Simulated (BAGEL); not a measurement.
**B3LYP/def2-SVP (density fitting with qzvpp-jkfit) run of C2H2F2O (SMILES O=CC(F)F)**

What is the energy change on altering one bond length of C2H2F2O at B3LYP/def2-SVP (density fitting with qzvpp-jkfit)? 

The calculation is run with BAGEL 1.2.2.

2 further runs of the same task are left out: 2 set aside as unsound or not needed. Runs told in other sessions of the task aren't counted.

## 1. The structure to begin with

The species is C2H2F2O (7 atoms), meant as a singlet with charge 0. As SMILES, `O=CC(F)F`. The shape is that of a GFN2-xTB optimisation. This is one conformer, not always the lowest.

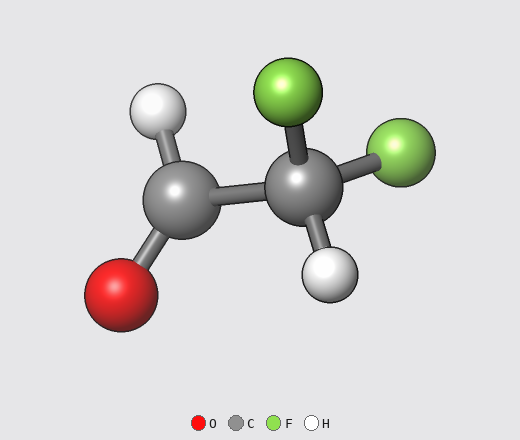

The structure, seen from a chosen angle (oxygen red, carbon grey, fluorine green, hydrogen white).

## 2. A single-point energy at B3LYP/def2-SVP (density fitting with qzvpp-jkfit)

dft.json reads:

```json
{ "bagel" : [

{
  "title" : "molecule",
  "basis" : "svp",
  "df_basis" : "qzvpp-jkfit",
  "angstrom" : "true",
  "geometry" : [
    { "atom" : "O", "xyz" : [      -1.298000,       1.002240,       0.935460 ] },
    { "atom" : "C", "xyz" : [      -0.279560,       0.409670,       0.769870 ] },
    { "atom" : "C", "xyz" : [       0.114540,      -0.251320,      -0.562250 ] },
    { "atom" : "F", "xyz" : [       0.316750,      -1.572770,      -0.356070 ] },
    { "atom" : "F", "xyz" : [       1.293430,       0.263870,      -0.979390 ] },
    { "atom" : "H", "xyz" : [       0.487740,       0.270980,       1.549300 ] },
    { "atom" : "H", "xyz" : [      -0.634900,      -0.122670,      -1.356910 ] }
  ]
},

{
  "title" : "ks",
  "xc_func" : "b3lyp"
},

{
  "title" : "print",
  "file" : "orbitals.molden",
  "orbitals" : "true"
}

]}
```

Started as:

```
BAGEL_NUM_THREADS=1 BAGEL dft.json > dft.out
```

Log:

```text
* using 1 threads per process

  ===============================================================
  ===============================================================

  *** Geometry ***

  { "atom" : "O", "xyz" : [     -2.452865,      1.893959,      1.767763 ] },
  { "atom" : "C", "xyz" : [     -0.528292,      0.774164,      1.454843 ] },
  { "atom" : "C", "xyz" : [      0.216449,     -0.474926,     -1.062499 ] },
  { "atom" : "F", "xyz" : [      0.598571,     -2.972105,     -0.672875 ] },
  { "atom" : "F", "xyz" : [      2.444228,      0.498642,     -1.850779 ] },
  { "atom" : "H", "xyz" : [      0.921695,      0.512078,      2.927753 ] },
  { "atom" : "H", "xyz" : [     -1.199787,     -0.231813,     -2.564188 ] },

  Number of auxiliary basis functions:      417

  Since a DF basis is specified, we compute 2- and 3-index integrals:
    o Being stored without compression. Storage requirement is 0.021 GB

  Number of basis functions:       80
  Number of electrons      :       40

    * METHOD: MOLECULE                             0.15

  *** Kohn-Sham DFT ***

    * Removing 12914 points whose weight is below 1.00e-10
    * Grid points: 91428

  === Nuclear Repulsion ===
   174.4159773395

       - DIIS with orbital gradients will be used.

  === KS iteration (b3lyp / svp) ===
      0       -319.89219414          0.13404068           0.28
      1       -249.95372141          0.19476244           0.28
      2       -282.02359156          0.20680064           0.28
      3       -327.93566341          0.14424613           0.27
      4       -350.20837910          0.06222183           0.27
      5       -350.21710455          0.06714490           0.29
      6       -351.95501648          0.01307852           0.27
      7       -352.01457131          0.00526535           0.28
      8       -352.02410332          0.00155496           0.26
      9       -352.02483121          0.00090323           0.27
     10       -352.02521530          0.00011674           0.28
     11       -352.02522214          0.00001492           0.27
     12       -352.02522216          0.00001173           0.27
     13       -352.02522221          0.00000277           0.29
     14       -352.02522222          0.00000056           0.29
     15       -352.02522222          0.00000058           0.28
     16       -352.02522222          0.00000013           0.28
     17       -352.02522222          0.00000003           0.29
     18       -352.02522222          0.00000001           0.29
    * SCF iteration converged.

    * Permanent dipole moment:
           (   -0.106678,     0.071390,     0.054133) a.u.

    * METHOD: KS                                   5.66

    * METHOD: PRINT                                0.01

  ===============================================================
```

Run time: 6 s. Hardware: 1 thread of Arm Neoverse V2, shared host; peak memory 0.35 GiB.

## 3. The distorted shape, same level

input.json reads:

```json
{ "bagel": [

{
  "title": "molecule",
  "basis": "svp",
  "df_basis": "qzvpp-jkfit",
  "angstrom": "true",
  "geometry": [
    { "atom": "O", "xyz": [   -1.357116,    1.101391,    1.135283 ] },
    { "atom": "C", "xyz": [   -0.338676,    0.508821,    0.969693 ] },
    { "atom": "C", "xyz": [    0.114540,   -0.251320,   -0.562250 ] },
    { "atom": "F", "xyz": [    0.316750,   -1.572770,   -0.356070 ] },
    { "atom": "F", "xyz": [    1.293430,    0.263870,   -0.979390 ] },
    { "atom": "H", "xyz": [    0.428624,    0.370131,    1.749123 ] },
    { "atom": "H", "xyz": [   -0.634900,   -0.122670,   -1.356910 ] }
  ]
},
{ "title": "ks", "xc_func": "b3lyp" },
{ "title": "print", "file": "orbitals.molden", "orbitals": "true" }

]}
```

Started as:

```
BAGEL_NUM_THREADS=1 BAGEL input.json > input.out
```

Log:

```text
* using 1 threads per process

  ===============================================================
  ===============================================================

  *** Geometry ***

  { "atom" : "O", "xyz" : [     -2.564578,      2.081327,      2.145374 ] },
  { "atom" : "C", "xyz" : [     -0.640005,      0.961532,      1.832454 ] },
  { "atom" : "C", "xyz" : [      0.216449,     -0.474926,     -1.062499 ] },
  { "atom" : "F", "xyz" : [      0.598571,     -2.972105,     -0.672875 ] },
  { "atom" : "F", "xyz" : [      2.444228,      0.498642,     -1.850779 ] },
  { "atom" : "H", "xyz" : [      0.809982,      0.699446,      3.305363 ] },
  { "atom" : "H", "xyz" : [     -1.199787,     -0.231813,     -2.564188 ] },

  Number of auxiliary basis functions:      417

  Since a DF basis is specified, we compute 2- and 3-index integrals:
    o Being stored without compression. Storage requirement is 0.021 GB

  Number of basis functions:       80
  Number of electrons      :       40

    * METHOD: MOLECULE                             0.16

  *** Kohn-Sham DFT ***

    * Removing 12397 points whose weight is below 1.00e-10
    * Grid points: 91945

  === Nuclear Repulsion ===
   168.1956626484

       - DIIS with orbital gradients will be used.

  === KS iteration (b3lyp / svp) ===
      0       -320.91092069          0.14088795           0.28
      1       -262.05217176          0.15220820           0.27
      2       -280.78578843          0.19871766           0.28
      3       -318.65197987          0.13619229           0.28
      4       -343.46727692          0.10338471           0.29
      5       -331.61638024          0.13177140           0.27
      6       -336.75884642          0.13712429           0.27
      7       -290.92353703          0.22947691           0.27
      8       -347.91147304          0.07272891           0.27
      9       -351.88710227          0.01539474           0.27
     10       -351.85470056          0.01811783           0.27
     11       -351.97364528          0.00934354           0.27
     12       -352.00643676          0.00187196           0.27
     13       -352.00829076          0.00042841           0.27
     14       -352.00837710          0.00005884           0.27
     15       -352.00837794          0.00003619           0.30
     16       -352.00837844          0.00001236           0.27
     17       -352.00837849          0.00000535           0.27
     18       -352.00837850          0.00000189           0.28
     19       -352.00837850          0.00000076           0.27
     20       -352.00837850          0.00000018           0.27
     21       -352.00837850          0.00000003           0.27
     22       -352.00837850          0.00000001           0.27
    * SCF iteration converged.

    * Permanent dipole moment:
           (   -0.096216,     0.043011,    -0.013097) a.u.

    * METHOD: KS                                   6.67

    * METHOD: PRINT                                0.01

  ===============================================================
```

Run time: 7.2 s. Hardware: 1 thread of Arm Neoverse V2, shared host; peak memory 0.35 GiB.

## 4. What came out

Level: B3LYP/def2-SVP (density fitting with qzvpp-jkfit).

| quantity | value |
| --- | --- |
| first shape: total energy | -352.02522 Eh |
| first shape: dipole moment | 0.35 D |
| first shape: HOMO energy | -7.89 eV |
| first shape: LUMO energy | -1.90 eV |
| first shape: HOMO–LUMO gap | 5.99 eV |
| distorted shape: total energy | -352.00838 Eh |
| distorted shape: dipole moment | 0.27 D |
| distorted shape: HOMO energy | -7.57 eV |
| distorted shape: LUMO energy | -1.76 eV |
| distorted shape: HOMO–LUMO gap | 5.80 eV |
| energy change with the C2–C3 bond stretched from 1.538 to 1.769 Å | 0.458 eV |

What this shows: With the C2–C3 bond stretched from 1.538 to 1.769 Å the energy rises by 0.46 eV (44.2 kJ/mol). The first shape isn't relaxed at this level, so the change isn't measured from a minimum.
